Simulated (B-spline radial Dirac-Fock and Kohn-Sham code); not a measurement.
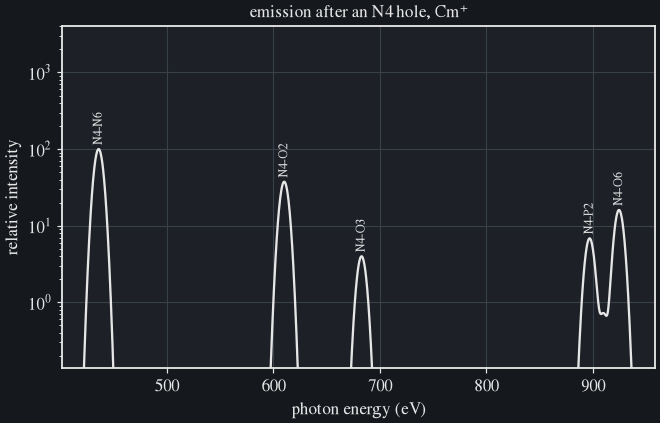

X-ray emission lines that fill an N4 (4d3/2) hole, broadened by a Gaussian of 8.9 eV full width, on a logarithmic intensity axis. Multiplet splitting by the open shell is left out. The figure is for Cm⁺ in the configuration [Rn] 5f6 6d1 7s2, which is not the ground configuration. Method: independent-particle rates on relativistic LDA orbitals of the hole state (multipoles to L = 3), energies from Dirac–Fock ΔSCF (computed with a B-spline radial atomic code). Widths ruled by Coster–Kronig decay come out up to twice the measured ones in this model.

What can be read from it?

The strongest line is N4-N6 at 436.1 eV with 60.6 % of the photons, then N4-O2 at 610.3 eV (23 %), N4-O6 at 924.6 eV (9.7 %), N4-P2 at 897.0 eV (4.1 %), N4-O3 at 682.9 eV (2.4 %). The hole has a width of 5.96 eV and a fluorescence yield of 9.04 × 10⁻⁴.
